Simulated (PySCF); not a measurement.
## C7H15N: NMR shielding calculation

System: C7H15N, SMILES CNC1CCCCC1.
Method: GIAO PBE0/pcSseg-1 NMR shielding, non-relativistic, IEF-PCM chloroform (PySCF 2.14.0).

The geometry comes from this level: PBE0-D3(BJ)/def2-SVP. Figures and captions count atoms from 1; the log counts them from 0 in places.

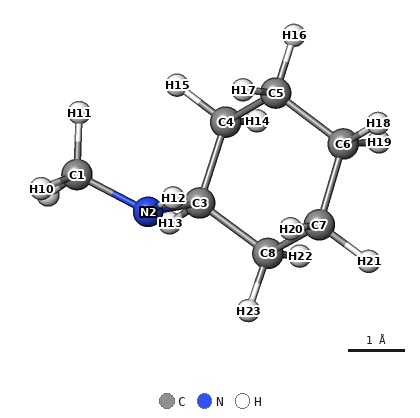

Figure 1. The input geometry (ball-and-stick view, seen at a tilt; atoms are numbered from 1 in the order of the input). Bond lengths as drawn: C–C 1.53 to 1.54 Å, C–H 1.10 to 1.11 Å, C–N 1.44 to 1.45 Å and H–N 1.02 Å.

### Summary

- outcome: converged
- total energy: −330.089602 hartree
- HOMO: −6.16 eV
- LUMO: 1.41 eV
- dipole moment: 1.13 D
- isotropic shielding, C: 131.0 to 163.3 ppm
- isotropic shielding, N: 229.6 ppm
- isotropic shielding, H: 28.6 to 30.7 ppm
- hardware: 1 CPU thread, shared host
- wall time: 26 s
- peak memory: 1.4 GiB

### Input file
```
{"job": {"xc": "PBE0", "basis": "pcSseg-1", "solvent": "chloroform", "kind": "nmr", "pop": false}, "charge": 0, "multiplicity": 1}
C      2.665943     0.705829    -0.116353
N      1.453574     0.292642    -0.773862
C      0.682489    -0.740148    -0.104776
C      0.133066    -0.349784     1.279525
C     -0.948737     0.720477     1.177861
C     -2.087274     0.270462     0.267057
C     -1.572941    -0.138399    -1.110080
C     -0.468769    -1.188309    -1.007821
H      3.333288    -0.163409     0.011175
H      3.201174     1.433035    -0.746101
H      2.539563     1.166110     0.887524
H      0.870148     1.096492    -0.989291
H      1.367293    -1.597417     0.028259
H     -0.289631    -1.251386     1.757209
H      0.952431    -0.013206     1.935099
H     -1.332131     0.975588     2.178968
H     -0.506825     1.651934     0.778177
H     -2.847311     1.063305     0.175581
H     -2.595129    -0.593969     0.731903
H     -1.193483     0.753609    -1.641533
H     -2.398966    -0.520623    -1.731528
H     -0.897308    -2.117948    -0.594915
H     -0.065217    -1.427906    -2.003599
```

The first line tells a small driver script what to run in PySCF; the rest is the geometry in Å.

Command:
```bash
OMP_NUM_THREADS=1 python <driver script> task.json out
```

### The program's output
```
coarse grid: 17968 points
cycle   1  E = -329.9856241159  dE =  7.777e-01  |g| = 4.454e-01  |ddm| = 4.073e+00
cycle   2  E = -329.9726129655  dE =  1.301e-02  |g| = 5.183e-01  |ddm| = 9.268e-01
cycle   3  E = -330.0398069256  dE = -6.719e-02  |g| = 5.157e-02  |ddm| = 5.180e-01
cycle   4  E = -330.0402982946  dE = -4.914e-04  |g| = 1.690e-02  |ddm| = 6.053e-02
cycle   5  E = -330.0403528324  dE = -5.454e-05  |g| = 6.633e-03  |ddm| = 1.779e-02
cycle   6  E = -330.0403624179  dE = -9.585e-06  |g| = 7.580e-04  |ddm| = 5.502e-03
final grid: 170032 points
cycle   7  E = -330.0895759313  dE = -7.721e-05  |g| = 9.999e-03  |ddm| = 4.762e-02
cycle   8  E = -330.0895641388  dE =  1.179e-05  |g| = 1.221e-02  |ddm| = 2.035e-02
cycle   9  E = -330.0896020002  dE = -3.786e-05  |g| = 7.613e-04  |ddm| = 1.130e-02
cycle  10  E = -330.0896021140  dE = -1.138e-07  |g| = 2.424e-04  |ddm| = 9.505e-04
cycle  11  E = -330.0896021269  dE = -1.282e-08  |g| = 6.361e-05  |ddm| = 2.119e-04
cycle  12  E = -330.0896021278  dE = -9.300e-10  |g| = 8.874e-06  |ddm| = 6.616e-05
```

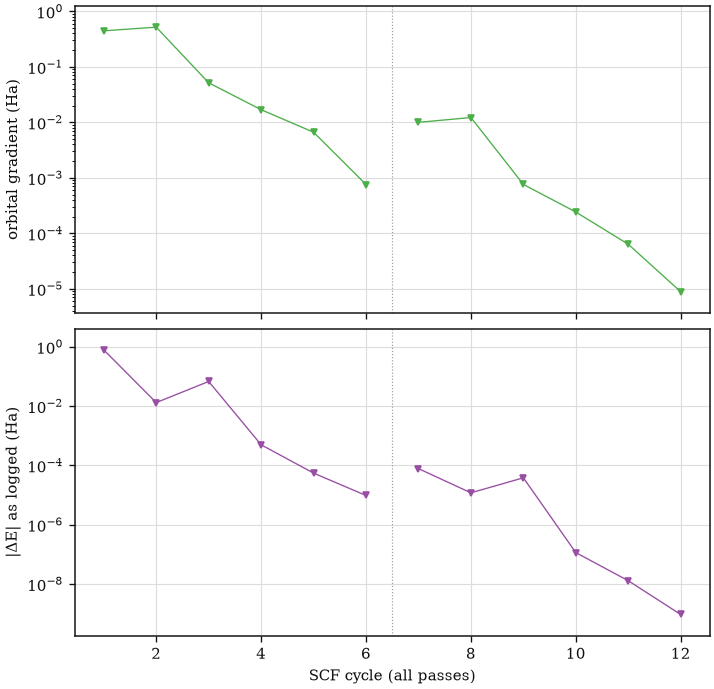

Figure 2. Convergence of the self-consistent field: orbital gradient and size of the energy change against the SCF cycle. The dotted line marks the change from a coarse to the final integration grid. The first 6 cycles use a coarse grid, the final grid takes over at cycle 7, and the field converges after 12 cycles in all.

```
converged SCF energy = -330.0896021278

GIAO shielding tensors (ppm)
atom      isotropic    diamagn.    paramagn.     s11        s22        s33       span
  0 C      150.590     242.803     -92.213    130.762    135.852    185.157     54.394
  1 N      229.618     322.929     -93.310    192.488    240.496    255.871     63.382
  2 C      130.983     245.833    -114.850    116.267    121.130    155.552     39.285
  3 C      159.384     248.658     -89.274    145.473    159.623    173.056     27.583
  4 C      163.278     247.091     -83.814    153.524    160.754    175.555     22.031
  5 C      156.233     246.714     -90.481    152.625    157.158    158.915      6.290
  6 C      161.654     246.838     -85.184    152.936    160.251    171.773     18.837
  7 C      149.414     245.802     -96.388    135.917    151.772    160.552     24.635
  8 H       29.262      28.296       0.966     24.963     26.523     36.299     11.336
  9 H       28.619      27.265       1.354     23.929     26.000     35.927     11.998
 10 H       28.682      29.329      -0.647     23.188     27.770     35.089     11.901
 11 H       30.721      35.291      -4.570     21.998     31.825     38.341     16.344
 12 H       28.893      32.760      -3.867     25.187     27.275     34.218      9.031
 13 H       30.377      31.943      -1.566     26.754     27.882     36.495      9.740
 14 H       29.209      31.911      -2.702     24.424     28.540     34.664     10.240
 15 H       30.002      29.586       0.417     24.735     27.751     37.521     12.786
 16 H       30.023      31.551      -1.528     26.150     29.220     34.698      8.548
 17 H       29.766      28.859       0.907     24.988     27.360     36.949     11.961
 18 H       30.139      29.800       0.339     26.213     28.081     36.123      9.911
 19 H       30.019      31.026      -1.007     26.321     28.958     34.780      8.459
 20 H       29.923      28.849       1.074     24.831     27.443     37.497     12.666
 21 H       29.773      30.794      -1.021     26.125     27.651     35.543      9.418
 22 H       29.721      30.252      -0.531     25.452     27.769     35.943     10.491
```

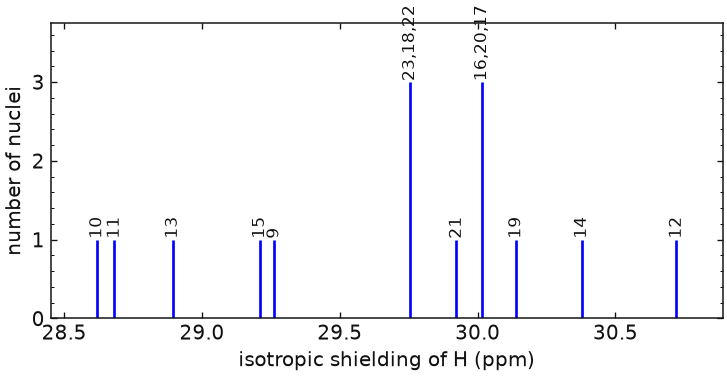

Figure 3. Isotropic shieldings of the hydrogen nuclei in this fixed geometry, labelled by atom number; shielding grows to the right, so chemical shift grows to the left. The least shielded is H10 (28.6 ppm), the most shielded H12 (30.7 ppm).

Hardware used: one thread of AMD EPYC 9R45. The machine was shared with other jobs.
